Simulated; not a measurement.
# Cs on W(100): the work function

The potential energy of an electron, averaged over planes parallel to the surface, for a clean slab of W(100) and one with Cs on its upper face (PBE). Zero is each slab's Fermi level.

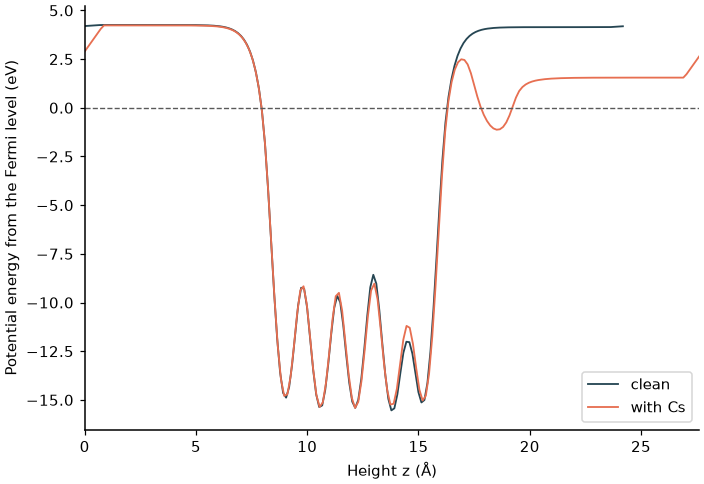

There is one Cs atom to 39.9 Å² of surface. Cs lowers the work function of the covered face from 4.14 to 1.55 eV; the bare lower face of the same slab stays at 4.23 eV. A drop means that the layer carries a dipole with its positive end outwards, of 0.57 e Å for each adsorbate. The slopes at the cell's edges are the counter-step of the dipole correction.

Values given without a source come from calculations.

Measured cost of the runs behind these results (PBE, cutoff 420 eV), all on 4 threads of Arm Neoverse V1, shared host:

| run | formula | atoms | k-mesh | wall time |
| --- | --- | --- | --- | --- |
| relaxation of atoms | W | 5 | 12×12×1 | 31 s |
| relaxation of atoms and DOS | CsW20 | 21 | 6×6×1 | 11 min |
